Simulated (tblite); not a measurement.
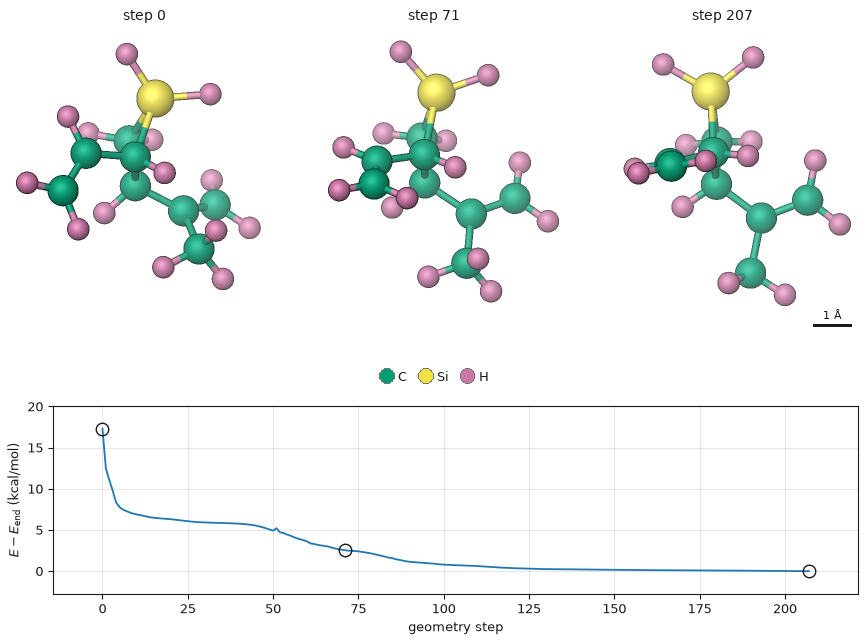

Frames of a relaxation of C₈H₁₄Si, marked on the history of the run. Style: ball-and-stick. Shown from a free direction.

These are results of tblite, GFN2-xTB geometry optimisation, gas phase, not measurements. 

Q: Describe the path.

A: Over 207 geometry steps the energy falls by 17.3 kcal/mol. The atom that moves furthest after the best rigid fit is an H atom (2.61 Å). Largest moves by element: H 2.61 Å, C 1.34 Å, Si 0.68 Å. Near-neighbour distances that change, for instance: C–Si 1.870 → 1.928 Å, C–C 1.494 → 1.551 Å, C–H 1.130 → 1.090 Å, C–C 1.471 → 1.501 Å. Bond angles that change, for instance: C–C–C 128.7° → 121.9°, C–C–C 115.4° → 122.2°, H–Si–H 117.6° → 111.2°. Among other motions, torsion angles change about C–C by about 70°, C–C by about 60°, C–C by about 30°. The run took 6.1 s on 1 thread of Intel(R) Xeon(R) Processor @ 2.50GHz, on a shared host. From step 0 to 71: an H atom moves most (1.66 Å), energy −14.8 kcal/mol. From step 71 to 207: an H atom moves most (1.54 Å), energy −2.54 kcal/mol.

| step | E − E(0), kcal/mol |
| --- | --- |
| 0 | 0.00 |
| 1 | -4.85 |
| 2 | -6.25 |
| 3 | -7.56 |
| 4 | -8.96 |
| 5 | -9.53 |
| 6 | -9.84 |
| 7 | -10.01 |
| 8 | -10.20 |
| 9 | -10.33 |
| 10 | -10.43 |
| 20 | -11.01 |
| 31 | -11.42 |
| 41 | -11.58 |
| 51 | -12.10 |
| 62 | -14.01 |
| 72 | -14.82 |
| 83 | -15.57 |
| 93 | -16.28 |
| 103 | -16.59 |
| 114 | -16.81 |
| 124 | -17.01 |
| 134 | -17.08 |
| 145 | -17.13 |
| 155 | -17.18 |
| 166 | -17.21 |
| 176 | -17.22 |
| 186 | -17.24 |
| 197 | -17.30 |
| 207 | -17.32 |
